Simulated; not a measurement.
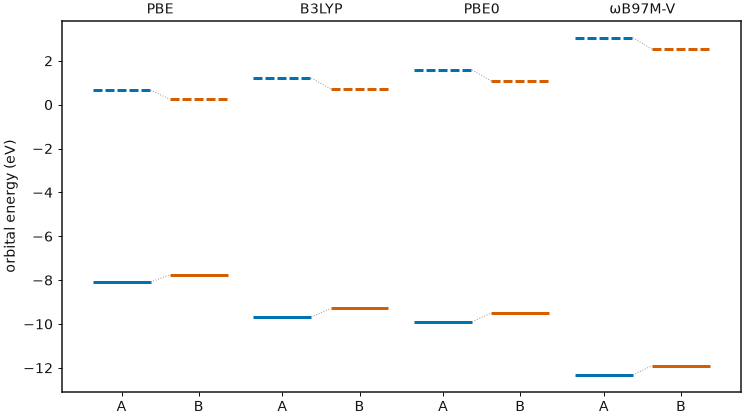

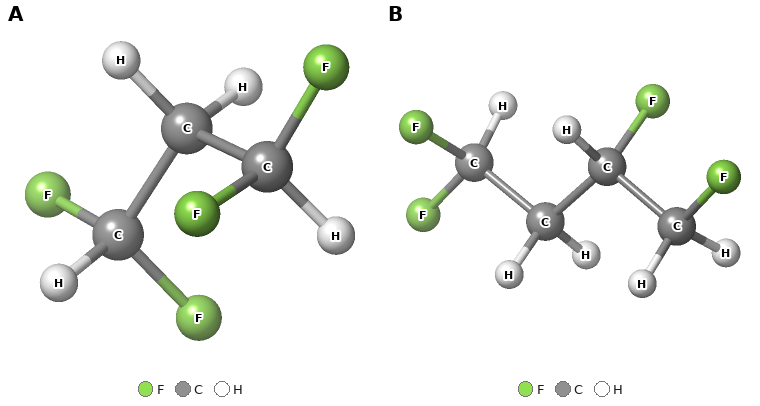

One change: A, C₃H₄F₄ (SMILES FC(F)CC(F)F), becomes B, C₄H₆F₄ (SMILES FC[C@@H](F)CC(F)F). F on C is replaced by CH₂F (bound through C). HOMO (solid) and LUMO (dashed) computed in def2-TZVPP at PBE0-D4/def2-TZVP geometries, both minima by their frequencies, gas phase. Empty levels above zero depend strongly on the basis.

What does the change do to HOMO and LUMO?

PBE: the HOMO rises by 0.32 eV, the LUMO falls by 0.42 eV, and the separation goes from 8.75 to 8.01 eV. B3LYP: the HOMO rises by 0.39 eV, the LUMO falls by 0.50 eV, and the separation goes from 10.90 to 10.01 eV. PBE0: the HOMO rises by 0.40 eV, the LUMO falls by 0.51 eV, and the separation goes from 11.49 to 10.57 eV. ωB97M-V: the HOMO rises by 0.42 eV, the LUMO falls by 0.54 eV, and the separation goes from 15.38 to 14.42 eV.

Do the functionals agree on the effect?

They agree on the direction for both levels; the HOMO shift lies between 0.32 and 0.42 eV and the LUMO shift between −0.54 and −0.42 eV, while the separations themselves differ by up to 6.6 eV between functionals.

Note: one conformer of each flexible molecule.
